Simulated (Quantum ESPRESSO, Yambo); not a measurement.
# A GW chain in Yambo: SnF2 (1T monolayer), part 2 of 2

Aim: the G0W0 gap of SnF2 (1T monolayer) on PBE, step by step.

Quantum ESPRESSO 7.5 and Yambo 5.3.0; PBE and many-body steps on it, plane waves. Known limits of the many-body steps: not at the basis limit; no spin-orbit coupling.

So far. Step 3 (Bands along the symmetry lines): The gap is 2.422 eV, as in the run before at this level. Step 4 (Empty states on the mesh, 9×9×1 mesh, 134 bands): On this mesh the gap is 2.422 eV.

### Step 5. Conversion and set-up

This step: Yambo 5.3.0; conversion and set-up on PBE, plane waves, norm-conserving pseudopotentials.

The states are converted to the many-body program's format and the q mesh is built.

Started as:

```console
$ (cd o/x.save; p2y > p2y.log; mv SAVE ../..); yambo > setup.log
```

The program printed:

```text
 Yambo, version 5.3.0

 [02] CORE Variables Setup
 =========================

  [02.01] Unit cells
  ==================

  Cell kind             :  HCP
  Atoms in the cell     :  Sn  F
  number of Sn atoms    :  1
  number of F  atoms    :  2

  List of atomic masses
  Mass of Sn    :  118.7100
  Mass of F     :  18.99800

  List of atomic coordinates    : [cc]
  Sn1       :   0.00000   0.00000  13.22808  order 1
  F1       : -0.58159E-09   3.8062       15.673      order 2
  F2       :   3.29626   1.90310  10.78332  order 3

  Alat factors          :   6.59252   5.70929  26.45617 [a.u.]
  Direct lattice volume :  995.7731 [a.u.]
  Direct lattice vectors:  A[ 1 ]  A[ 2 ]  A[ 3 ]
   A[ 1 ]:   1.0000      0.66198E-10   0.0000      [iru]
    6.5925      0.37795E-09   0.0000      [cc]
   A[ 2 ]: -0.500000  1.000000  0.000000  [iru]
  -3.296260  5.709289  0.000000  [cc]
   A[ 3 ]:  0.000000  0.000000  1.000000  [iru]
    0.00000   0.00000  26.45617  [cc]

  Recip. lattice volume :  0.249103 [a.u.]
  Recip. lattice vectors:  B[ 1 ]  B[ 2 ]  B[ 3 ]
   B[ 1 ]:  1.000000  0.500000  0.000000  [iku]
   0.953078  0.550260 -0.000000  [cc]
   B[ 2 ]: -0.66198E-10   1.0000       0.0000      [iku]
  -0.63092E-10   1.1005       0.0000      [cc]
   B[ 3 ]:  0.000000  0.000000  1.000000  [iku]
   0.000000 -0.000000  0.237494  [cc]

  [02.02] Symmetries
  ==================

  Inversion symmetry    : yes
  Spatial inversion     : yes
  Inversion index       :   7
  K-space Time-reversal : no
  Magnetic symmetries   : no
  Group table correct   : yes
  Symmetries units      :  [cc]

   [S  1]:   1.0000     -0.13876E-25   0.0000     -0.43969E-17   1.0000       0.0000       0.0000       0.0000       1.0000
   [S  2]:   1.0000      0.11466E-09   0.0000      0.13240E-09  -1.0000       0.0000       0.0000       0.0000      -1.0000
   [S  3]: -0.500000  0.866025  0.000000 -0.866025 -0.500000  0.000000  0.000000  0.000000  1.000000
[...]
[S 11]:  0.500000  0.866025  0.000000  0.866025 -0.500000  0.000000  0.000000  0.000000  1.000000
   [S 12]:  0.500000 -0.866025  0.000000 -0.866025 -0.500000  0.000000  0.000000  0.000000  1.000000

  [02.03] Reciprocal space
  ========================

  nG shells         :   4764
  nG charge         :  103553
  nG WFs            :  15754
  nC WFs            :  12999
  G-vecs. in first 80 shells:  [ Number ]
     1    3    5    7    9   15   27   29   41
    53   55   67   79   81   93   95  101  113
   125  137  149  161  163  175  181  193  205
[...]
787   811   823   835   847   871   883   885
  ...
  Shell energy in first 80 shells:  [ mHa ]
[...]
5229.13      5242.46      5254.27      5371.67      5450.15      5478.35      5527.54      5562.95      5620.89
    5703.96      5834.70      5877.77      5901.37      6043.91      6133.11      6155.19      6345.39      6465.41
[...]
WF components:  12999
  K [ 3]         [rlu]: -0.40122E-26  0.22222       0.0000
         WF components:  12969
[...]
K [ 8]         [rlu]:  0.111111  0.333333  0.000000
[...]
K [ 9]         [rlu]:  0.111111  0.444444  0.000000
[...]
K [10]         [rlu]:  0.222222  0.222222  0.000000
[...]
K [11]         [rlu]:  0.222222  0.333333  0.000000
         WF components:  12935
  K [12]         [rlu]:  0.333333  0.333333  0.000000
         WF components:  12912

  [02.05] Energies & Occupations
  ==============================

  [X] === General ===
  [X] Electronic Temperature                        :  0.000000  0.000000 [eV K]
  [X] Bosonic    Temperature                        :  0.000000  0.000000 [eV K]
  [X] Finite Temperature mode                       : no
  [X] El. density                                   :  0.24397E+24 [cm-3]
  [X] Fermi Level                                   : -2.032897 [eV]

  [X] === Gaps and Widths ===
  [X] Conduction Band Min                           :  2.422418 [eV]
  [X] Valence Band Max                              :  0.000000 [eV]
  [X] Filled Bands                                  :  18
  [X] Empty Bands                                   :   19  134
  [X] Direct Gap                                    :  3.016669 [eV]
  [X] Direct Gap localized at k                     :   9
  [X] Indirect Gap                                  :  2.422418 [eV]
  [X] Indirect Gap between kpts                     :  12   1
  [X] Last valence band width                       :  1.839158 [eV]
  [X] 1st conduction band width                     :  1.625788 [eV]

  E @ K [ 1]:  [eV]
  -128.7645  -84.5460  -84.5460  -84.5427  -22.6428  -22.3824  -20.7880  -20.7880
[...]
occ @ K [ 1]
[...]
E @ K [ 2]:  [eV]
[...]
occ @ K [ 2]
[...]
E @ K [ 3]:  [eV]
[...]
occ @ K [ 3]
[...]
E @ K [ 8]:  [eV]
[...]
occ @ K [ 8]
[...]
E @ K [ 9]:  [eV]
[...]
occ @ K [ 9]
[...]
E @ K [10]:  [eV]
[...]
occ @ K [10]
[...]
E @ K [11]:  [eV]
[...]
occ @ K [11]
[...]
E @ K [12]:  [eV]
[...]
occ @ K [12]
[...]
0.000000  0.000000  0.000000  0.000000  0.000000  0.000000  0.000000  0.000000
   0.000000  0.000000  0.000000  0.000000  0.000000  0.000000  0.000000  0.000000

 [03] Transferred momenta grid and indexing
 ==========================================

 IBZ Q-points                                      :  12
 BZ  Q-points                                      :   81

 K/Q-points units:
 rlu = crystal or reduced units; cc = cartesian coordinates; iku = interal k-units

 Q [ 1]         [rlu]:  0.000000  0.000000  0.000000
 Q [ 2]         [rlu]: -0.56412E-18  0.11111       0.0000
 Q [ 3]         [rlu]: -0.11282E-17  0.22222       0.0000
[...]
Q [ 8]         [rlu]:  0.111111  0.333333  0.000000
 Q [ 9]         [rlu]:  0.111111  0.444444  0.000000
 Q [10]         [rlu]:  0.222222  0.222222  0.000000
 Q [11]         [rlu]:  0.222222  0.333333  0.000000
 Q [12]         [rlu]:  0.333333  0.333333  0.000000

  [03.01] X indexes
  =================

   [03.01.01] Sigma indexes
   ========================

 [06] Game Over & Game summary
```

### Step 6. Screening and self-energy, 9×9×1 mesh, 134 bands, screening to 142.9 eV

Now the one-shot GW correction: screening in the RPA, then the self-energy of the levels asked for.

This step: G0W0 on PBE, plane waves, norm-conserving pseudopotentials.

File gw1.in:

```
HF_and_locXC
gw0
dyson
ppa
em1d
rim_cut
rim_w
RandQpts= 3000000
RandGvec= 100 RL
CUTGeo= "slab z"
RandGvecW= 9 RL
EXXRLvcs= 84 Ry
VXCRLvcs= 336 Ry
Chimod= "HARTREE"
% BndsRnXp
 1 | 134 |
%
NGsBlkXp= 10.5 Ry
% LongDrXp
 1 | 1 | 0 |
%
% GbndRnge
 1 | 134 |
%
DysSolver= "n"
ExtendOut
PPAPntXp= 27.21138 eV
% QPkrange
 12 | 12 | 17 | 20 |
 1 | 1 | 17 | 20 |
 9 | 9 | 17 | 20 |
%
```

Started as:

```console
$ OMP_NUM_THREADS=1 mpirun -n 4 yambo -F gw1.in -J gw1 -C gw1 > gw1.log
```

The program printed:

```text
 Yambo, version 5.3.0

 [02] CORE Variables Setup
 =========================

  [... cell, symmetries and grids as in the set-up ...]

  [02.05] Energies & Occupations
  ==============================

  [X] === General ===
  [X] Electronic Temperature                        :  0.000000  0.000000 [eV K]
  [X] Bosonic    Temperature                        :  0.000000  0.000000 [eV K]
  [X] Finite Temperature mode                       : no
  [X] El. density                                   :  0.24397E+24 [cm-3]
  [X] Fermi Level                                   : -2.032897 [eV]

  [X] === Gaps and Widths ===
  [X] Conduction Band Min                           :  2.422418 [eV]
  [X] Valence Band Max                              :  0.000000 [eV]
  [X] Filled Bands                                  :  18
  [X] Empty Bands                                   :   19  134
  [X] Direct Gap                                    :  3.016669 [eV]
  [X] Direct Gap localized at k                     :   9
  [X] Indirect Gap                                  :  2.422418 [eV]
  [X] Indirect Gap between kpts                     :  12   1
  [X] Last valence band width                       :  1.839158 [eV]
  [X] 1st conduction band width                     :  1.625788 [eV]

 [03] Transferred momenta grid and indexing
 ==========================================

 IBZ Q-points                                      :  12
 BZ  Q-points                                      :   81

 K/Q-points units:
 rlu = crystal or reduced units; cc = cartesian coordinates; iku = interal k-units

 Q [ 1]         [rlu]:  0.000000  0.000000  0.000000
 Q [ 2]         [rlu]: -0.56412E-18  0.11111       0.0000
 Q [ 3]         [rlu]: -0.11282E-17  0.22222       0.0000
 Q [ 4]         [rlu]: -0.16924E-17  0.33333       0.0000
 Q [ 5]         [rlu]: -0.22565E-17  0.44444       0.0000
 Q [ 6]         [rlu]:  0.111111  0.111111  0.000000
 Q [ 7]         [rlu]:  0.111111  0.222222  0.000000
 Q [ 8]         [rlu]:  0.111111  0.333333  0.000000
 Q [ 9]         [rlu]:  0.111111  0.444444  0.000000
 Q [10]         [rlu]:  0.222222  0.222222  0.000000
 Q [11]         [rlu]:  0.222222  0.333333  0.000000
 Q [12]         [rlu]:  0.333333  0.333333  0.000000

 [04] Coloumb potential Random Integration (RIM)
 ===============================================

 Performing RIM of v_slab

  [04.01] RIM initialization
  ==========================

  * Diagonal components only detected *

  8 x (sBL volume)        :  0.024603 [a.u.]
  sBZ random points       :  3000000
  Points outside the sBZ  :  24000829
  RL volume               :  0.249103 [a.u.]
  Integrated volume       :  0.249095 [a.u.]

  [04.02] RIM integrals
  =====================

  Gamma point sphere radius             :  0.028712 [a.u.]
  Points outside the sphere             :  2398884
  [Int_sBZ(q=0) 1/q^2]*(Vol_sBZ)^(-1/3) =:  7.154580
                                 should be <:  7.795600

  Summary of Coulomb integrals for non-metallic bands |Q|[au] RIM/Bare

  Q [1] 0.100000E-4 0.917772 * Q [2] 0.122280 0.867824
  Q [6] 0.211795 0.972640 * Q [3] 0.244560 0.987952
  Q [7] 0.323522 1.003886 * Q [4] 0.366840 1.006581
  Q [10] 0.423590 1.007400 * Q [8] 0.440887 1.007401
  Q [5] 0.489120 1.006978 * Q [11] 0.533006 1.006328
  Q [9] 0.560357 1.005942 * Q [12] 0.635385 1.004857
  Non-periodic chartesian directions : none
  Optical renormalization            :  26.45617 [au]
  Polarizability dimension           : length

 [05] Coloumb potential CutOffslab
 =================================

 Cut directionsZ
 Slab Cutoff:Z
 Symmetry test passed : yes

 [06] Dipoles
 ============

  [06.01] Setup: observables and procedures
  =========================================

 [07] Dynamic Dielectric Matrix (PPA)
 ====================================

 [WR./gw1//ndb.pp]---------------------------------------------------------------
  Brillouin Zone Q/K grids (IBZ/BZ)                :   12   81   12   81
  RL vectors                                       :  15761 [WF]
  Coulomb cutoff potential                         : slab z
  Electronic Temperature                           :  0.000000 [K]
  Bosonic    Temperature                           :  0.000000 [K]
  PPA    diel. fun.  energies                      : Perdew, Burke & Ernzerhof(X)+Perdew, Burke & Ernzerhof(C)
  wavefunctions                                    : Perdew, Burke & Ernzerhof(X)+Perdew, Burke & Ernzerhof(C)
  Global Gauge                                     : length
  X matrix size                                    :   561
  X band range                                     :    1  134
  X e/h energy range                               : -1.000000 -1.000000 [eV]
  X Time ordering                                  : R
  X Hxc Kernel                                     : HARTREE
  X Drude frequency                                :  0.000000  0.000000
  X poles                                          :  100.0000 [o/o]
  RL vectors in the sum                            :  15761
  [r,Vnl] included                                 : yes
  Field direction                                  :  0.707107E-5  0.707107E-5   0.00000
  BZ energy Double Grid                            : no
  BZ energy DbGd points                            : 0
  BZ Q point size factor                           : -1.000000
  X Optical Averaged directions                    : none

 [08] Local Exchange-Correlation + Non-Local Fock
 ================================================

 [VXC] Plane waves :  103553
 [EXS] Plane waves :  13025

 QP @ state[ 1 ] K range:  1  1
 QP @ state[ 1 ] b range:  17  20
 QP @ state[ 2 ] K range:   9   9
 QP @ state[ 2 ] b range:  17  20
 QP @ state[ 3 ] K range:  12  12
 QP @ state[ 3 ] b range:  17  20

 [xc] Functional : Perdew, Burke & Ernzerhof(X)+Perdew, Burke & Ernzerhof(C)
 [xc] LIBXC used to calculate xc functional
  PP Number of Atomic Species                      :  2
  NLCC RL compoments                               :  103553
  PP Number of Atomic Species                      :  2
  NLCC RL compoments                               :  103553

 [xc] E_xc :  -27.07596 [Ha]
      E_xc :  -54.15192 [Ry]

  Local XC kind (lXC) : Perdew, Burke & Ernzerhof(X)+Perdew, Burke & Ernzerhof(C)
  Non-Local XC kind (nlXC) : Hartree-Fock

  Corrections @ K [1] :  [eV]
 <17|nlXC|17> = -29.26986 -0.71238E-17 <17|lXC|17> = -21.62338 -0.37763E-15
 <18|nlXC|18> = -24.09951 -0.86413E-17 <18|lXC|18> = -19.01061 -0.70806E-16
 <19|nlXC|19> = -5.914271  0.21965E-18 <19|lXC|19> = -9.846483  0.000000
 <20|nlXC|20> = -1.162096 -0.88408E-20 <20|lXC|20> = -2.592207  0.47204E-16

  Corrections @ K [9] :  [eV]
 <17|nlXC|17> = -29.51861  0.14377E-16 <17|lXC|17> = -21.96427  0.18882E-15
 <18|nlXC|18> = -23.01453  0.15578E-17 <18|lXC|18> = -19.58153 -0.11801E-16
 <19|nlXC|19> = -10.92695  0.19412E-17 <19|lXC|19> = -14.39609  0.94408E-16
 <20|nlXC|20> = -9.099059 -0.12300E-17 <20|lXC|20> = -13.84805 -0.70806E-16

  Corrections @ K [12] :  [eV]
 <17|nlXC|17> = -29.41223  0.83195E-17 <17|lXC|17> = -21.86692  0.000000
 <18|nlXC|18> = -23.26362 -0.60946E-17 <18|lXC|18> = -19.94380 -0.14161E-15
 <19|nlXC|19> = -10.90363 -0.24798E-18 <19|lXC|19> = -14.90546 -0.47204E-16
 <20|nlXC|20> = -10.90363  0.85084E-18 <20|lXC|20> = -14.90546  0.94408E-16

  [08.01] Hartree-Fock occupations report
  =======================================

  [Hartree-Fock] === General ===
  [Hartree-Fock] Electronic Temperature             :  0.000000  0.000000 [eV K]
  [Hartree-Fock] Bosonic    Temperature             :  0.000000  0.000000 [eV K]
  [Hartree-Fock] Finite Temperature mode            : no
  [Hartree-Fock] El. density                        :  0.24397E+24 [cm-3]
  [Hartree-Fock] Fermi Level                        : -2.032897 [eV]

  [Hartree-Fock] === Gaps and Widths ===
  [Hartree-Fock] Conduction Band Min                :  2.710229 [eV]
  [Hartree-Fock] Valence Band Max                   : -0.115962 [eV]
  [Hartree-Fock] Filled Bands                       :  18
  [Hartree-Fock] Empty Bands                        :   19  134
  [Hartree-Fock] Direct Gap                         :  3.053716 [eV]
  [Hartree-Fock] Direct Gap localized at k          :   5
  [Hartree-Fock] Indirect Gap                       :  2.826191 [eV]
  [Hartree-Fock] Indirect Gap between kpts          :  11   5
  [Hartree-Fock] Last valence band width            :  6.812097 [eV]
  [Hartree-Fock] 1st conduction band width          :  5.191321 [eV]

 [09] Dyson equation: Newton solver
 ==================================

  [09.01] RIM-W interpolation
  ===========================

  [WARNING] RIM-W works only for 2D semiconductors with slab cutoff
  Found compatible q grid: 2D
  q_min[ 1 ]:  0.11111      0.12990E-11   0.0000     [rlu]
   0.111111  0.055556  0.000000 [iku]
  q_min[ 2 ]:  0.56412E-18  0.11111       0.0000     [rlu]
  -0.73554E-11  0.11111       0.0000     [iku]
  G-vectors :   9
  G-vectors loaded:   61
  Number of interpolated frequencies:  2

  Evaluating coefficients q = 0
  Evaluating coefficients q = 0

  [09.02] RIM-W integrals
  =======================

  8 x (sBL volume)        :  0.024603 [a.u.]
  sBZ random points       :  3000000
  Points outside the sBZ  :  24000829
  RL volume               :  0.249103 [a.u.]
  Integrated volume       :  0.249095 [a.u.]

  [09.03] RIM integrals
  =====================

  Comparison between head Wc = W - v averages: < Wc > [au] RIM-W/RIM

   < -Wc [Q = 1] > 0.115772E-1 0.780368E-5 * < -Wc [Q = 2] > 0.003519 0.003440
   < -Wc [Q = 3] > 0.851576E-3 0.842422E-3 * < -Wc [Q = 4] > 0.317983E-3 0.315316E-3
   < -Wc [Q = 5] > 0.149343E-3 0.148443E-3 * < -Wc [Q = 6] > 0.001178 0.001164
   < -Wc [Q = 7] > 0.437248E-3 0.433561E-3 * < -Wc [Q = 8] > 0.197741E-3 0.196543E-3
   < -Wc [Q = 9] > 0.103305E-3 0.102862E-3 * < -Wc [Q = 10] > 0.220542E-3 0.219270E-3
   < -Wc [Q = 11] > 0.119195E-3 0.118711E-3 * < -Wc [Q = 12] > 0.730018E-4 0.727845E-4

  Comparison between head Wc = W - v averages: < Wc > [au] RIM-W/RIM

   < -Wc [G = 1,G`=0] > 0.115772E-1 0.780368E-5 * < -Wc [G = 2,G`=0] >-0.781628E-3  0.00000
   < -Wc [G = 3,G`=0] >-0.781677E-3  0.00000 * < -Wc [G = 4,G`=0] > 0.230856E-4  0.00000
   < -Wc [G = 5,G`=0] > 0.230898E-4  0.00000 * < -Wc [G = 6,G`=0] > 0.163098E-4  0.00000
   < -Wc [G = 7,G`=0] > 0.163047E-4  0.00000 * < -Wc [G = 8,G`=0] >-0.532654E-5  0.00000
   < -Wc [G = 9,G`=0] >-0.532665E-5  0.00000

 [10] G0W0 (W PPA)
 =================

 [  GW  ] Bands range     :    1  134
 [GW/PPA] G damping       :  0.100000 [eV]

 QP @ state[ 1 ] K range:  1  1
 QP @ state[ 1 ] b range:  17  20
 QP @ state[ 2 ] K range:   9   9
 QP @ state[ 2 ] b range:  17  20
 QP @ state[ 3 ] K range:  12  12
 QP @ state[ 3 ] b range:  17  20

  Sc/G bands                                       :    1  134
  Sc/G damping                                     :  0.100000 ev
  Sc bands terminator                              : no
  Sx RL components                                 :  13025

  QP @ state[ 1 ] K range                          :  1  1
  QP @ state[ 1 ] b range                          :  17  20
  QP @ state[ 2 ] K range                          :   9   9
  QP @ state[ 2 ] b range                          :  17  20
  QP @ state[ 3 ] K range                          :  12  12
  QP @ state[ 3 ] b range                          :  17  20
  GF energies kind                                 : Perdew, Burke & Ernzerhof(X)+Perdew, Burke & Ernzerhof(C)
  GF WF`s kind                                     : Perdew, Burke & Ernzerhof(X)+Perdew, Burke & Ernzerhof(C)
  Xs energies kind                                 : Perdew, Burke & Ernzerhof(X)+Perdew, Burke & Ernzerhof(C)
  Xs WF`s kind                                     : Perdew, Burke & Ernzerhof(X)+Perdew, Burke & Ernzerhof(C)

 [14] Game Over & Game summary
```

Numbers from this step:

| Quantity | Value |
| --- | --- |
| G0W0 gap on the points computed | 4.395 eV |
| starting gap on the mesh | 2.422 eV |
| k of the valence top | 0.3333, 0.3333, 0 |
| k of the conduction bottom | 0, 0, 0 |
| least direct G0W0 gap on the computed points | 5.313 eV |
| Z at the valence top | 0.7932 |
| Z at the conduction bottom | 0.8464 |

The gap on the mesh goes from 2.42 eV to 4.39 eV, a correction of +1.97 eV.

Limits: finite bands, cutoff and mesh; no spin-orbit coupling. v1 is the top filled band, c1 the lowest empty one. Levels before and after the correction, in eV, zero at the valence-band top of each column:

```csv
,conduction bottom,valence top
Kohn-Sham,2.42,0.00
G0W0,4.39,0.00
```

```csv
,level,energy (eV)
Kohn-Sham,Γ v2,-3.674
Kohn-Sham,Γ v1,-1.839
Kohn-Sham,Γ c1,2.422
Kohn-Sham,Γ c2,6.241
Kohn-Sham,(0.333 0.333 0) v2,-3.674
Kohn-Sham,(0.333 0.333 0) v1,0.000
Kohn-Sham,(0.333 0.333 0) c1-c2,3.900
G0W0,Γ v2,-4.098
G0W0,Γ v1,-2.201
G0W0,Γ c1,4.395
G0W0,Γ c2,7.456
G0W0,(0.333 0.333 0) v2,-4.086
G0W0,(0.333 0.333 0) v1,0.000
G0W0,(0.333 0.333 0) c1-c2,6.303
```

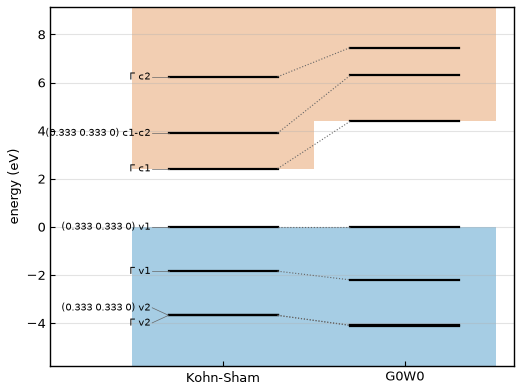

Levels before and after the correction. Shaded: valence and conduction bands.

### Step 7. Where the time went

Times are wall times on the hardware named with each run, good to a factor of about two.

```csv
step,time,memory (GiB)
ground state,27 s,0.56
bands along the symmetry lines,8.2 s,0.41
empty states on the mesh,47 s,0.87
```

### Step 8. Summary of results

| Item | Value |
| --- | --- |
| PBE gap | 2.42 eV, indirect |
| G0W0 gap on the mesh | 4.39 eV |
| GW settings | 9×9×1 mesh, 134 bands, screening to 142.9 eV, Godby-Needs plasmon pole |
| known limits | not at the basis limit; no spin-orbit coupling |

**Reading.** G0W0 moves the gap on the mesh from 2.42 eV to 4.39 eV (+1.97 eV), with Z of 0.79 and 0.85 at the edges. Only 3 of the mesh's irreducible points were corrected, so a valley elsewhere could overtake. The dearest step here is «screening and self-energy». Bands and cutoff are finite, so the gap is not at the basis limit. The miss can reach some tenths of an eV and take either sign; the mesh is an error of its own. In the G0W0 run levels were corrected at 3 k points alone, so a gap called «on the mesh» is the least over those, and an edge elsewhere would be missed. The many-body steps are scalar-relativistic: spin-orbit coupling is not in them.

[Paths, hosts, dates, memory and timing lines, banners, echoed tables and standing remarks are left out of the program output.]

[Logs are printed without paths, hosts, clocks, repeated set-up lines and the standing remarks that a program may print on its own settings, such as how far it seeks lower states.]

[Runs of the session that timed out or met a known fault of the program may be left out.]

[Hosts, paths, dates, database ids (printed as entryN), source tags and the programs' standing remarks are cut or masked in the printed files.]
